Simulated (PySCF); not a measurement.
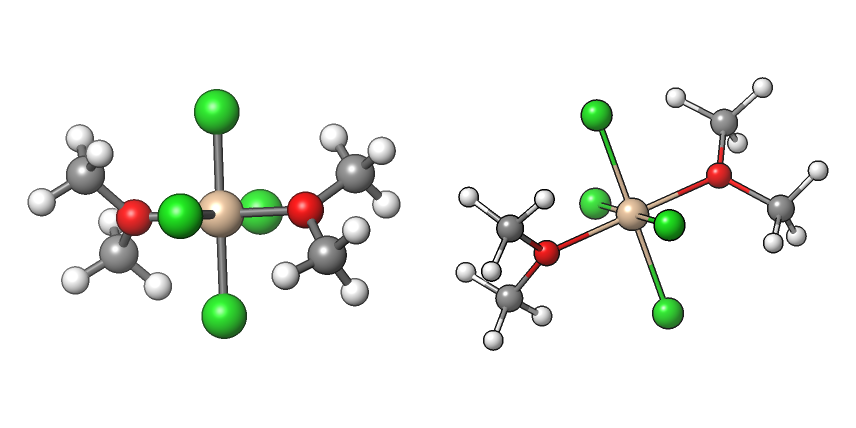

Both panels show the same species. Colours: silicon light orange, oxygen red, carbon grey, hydrogen white, chlorine green.

Count the atoms of each element.

C₄H₁₂Cl₄O₂Si, 23 atoms: 4 carbon, 12 hydrogen, 4 chlorine, 2 oxygen and 1 silicon.

How many bonds of each kind are drawn?

12 C–H, 4 C–O, 4 Cl–Si, 2 O–Si. Sticks follow a distance rule.

More results for the same structure follow; atom numbers are the same in all pictures, views and colours differ. The computed structure is the end point of a PBE0-D3(BJ)/def2-SVP optimisation. No frequency run is at hand to confirm it as a minimum.

### Electronic properties

No frequency run is at hand to confirm it as a minimum. Properties computed with ωB97X-D/def2-SVPD, gas phase (PySCF 2.14.0). Excitations: vertical, linear response.

What does the calculation give?

- dipole moment: 0.32 D
- HOMO energy (Kohn–Sham orbital): −9.15 eV
- LUMO energy (Kohn–Sham orbital): 1.06 eV
- HOMO–LUMO gap: 10.20 eV
- mean static polarisability: 137.6 bohr³
- lowest vertical singlet excitation: 5.67 eV
- its oscillator strength: 0.000
- brightest of the 10 lowest singlets: 6.59 eV
- its oscillator strength: 0.05

### Charges

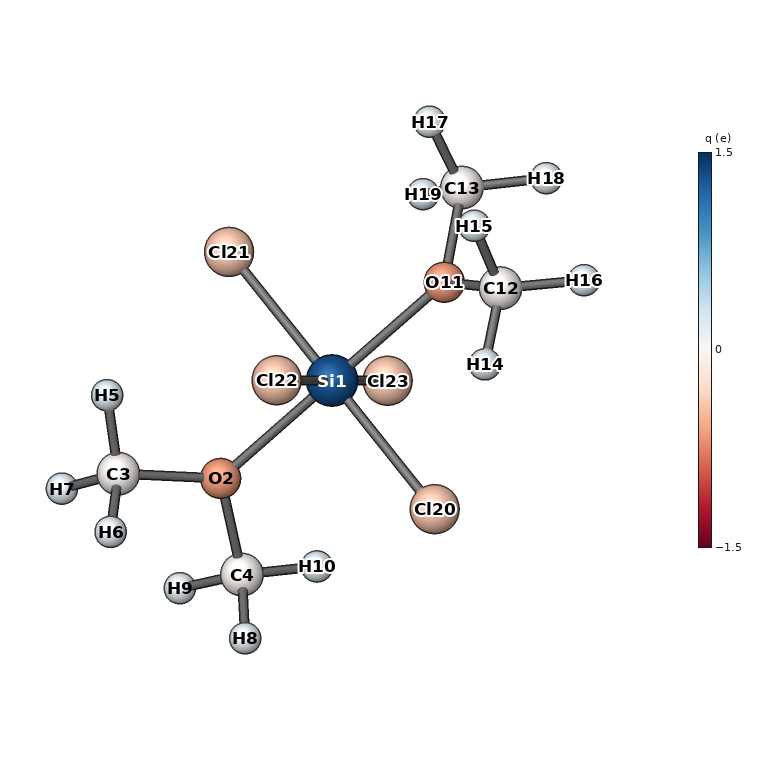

Atoms are coloured by their Mulliken charges. No frequency run is at hand to confirm it as a minimum. Level of theory: PBE0/pcSseg-1, gas phase (PySCF 2.14.0).

Give the Mulliken charges atom by atom.

```json
{"atom": "Si1", "value (e)": "1.31"}
{"atom": "O2", "value (e)": "−0.64"}
{"atom": "C3", "value (e)": "−0.04"}
{"atom": "C4", "value (e)": "−0.04"}
{"atom": "H5", "value (e)": "0.18"}
{"atom": "H6", "value (e)": "0.13"}
{"atom": "H7", "value (e)": "0.13"}
{"atom": "H8", "value (e)": "0.14"}
{"atom": "H9", "value (e)": "0.13"}
{"atom": "H10", "value (e)": "0.18"}
{"atom": "O11", "value (e)": "−0.64"}
{"atom": "C12", "value (e)": "−0.04"}
{"atom": "C13", "value (e)": "−0.04"}
{"atom": "H14", "value (e)": "0.18"}
{"atom": "H15", "value (e)": "0.13"}
{"atom": "H16", "value (e)": "0.13"}
{"atom": "H17", "value (e)": "0.13"}
{"atom": "H18", "value (e)": "0.13"}
{"atom": "H19", "value (e)": "0.18"}
{"atom": "Cl20", "value (e)": "−0.41"}
{"atom": "Cl21", "value (e)": "−0.41"}
{"atom": "Cl22", "value (e)": "−0.41"}
{"atom": "Cl23", "value (e)": "−0.41"}
```

### NMR shielding

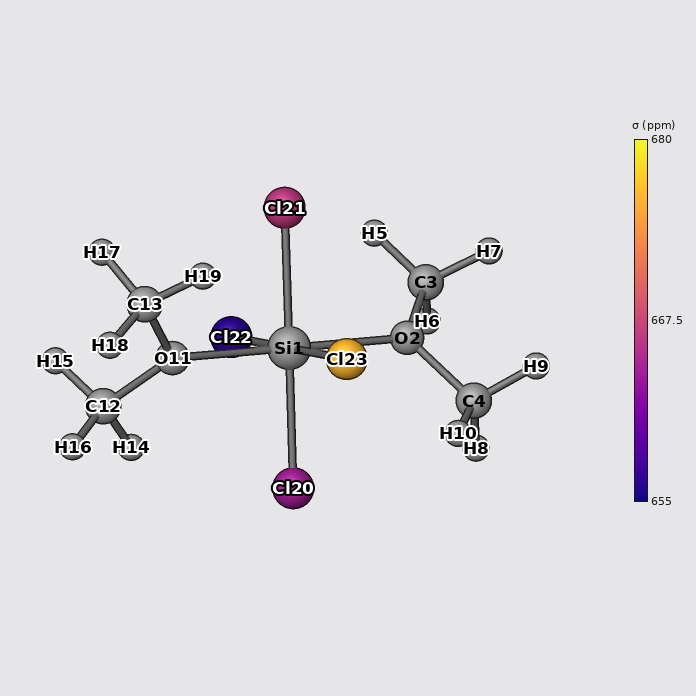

Atoms are coloured by their isotropic NMR shieldings (Cl only, the others grey). No frequency run is at hand to confirm it as a minimum. Properties computed with GIAO PBE0/pcSseg-1 NMR shielding, non-relativistic, gas phase (PySCF 2.14.0).

List the isotropic NMR shieldings of the Cl atoms.

```csv
atom,σ (ppm)
Cl20,664.1
Cl21,666.5
Cl22,656.3
Cl23,676.0
```

Mulliken values depend strongly on the basis set and can even reverse the polarity of a bond.

Wall-clock times with 23 atoms in the input: PBE0/pcSseg-1 NMR shielding, 91 s; TDDFT wB97X-D/def2-SVPD, 2.4 min; PBE0-D3(BJ)/def2-SVP geometry optimisation, 6.9 min. They ran on 2 threads of Intel Xeon Platinum 8259CL. The times give a sense of scale, and aren't a controlled comparison. The hosts were shared, so the times are rough.
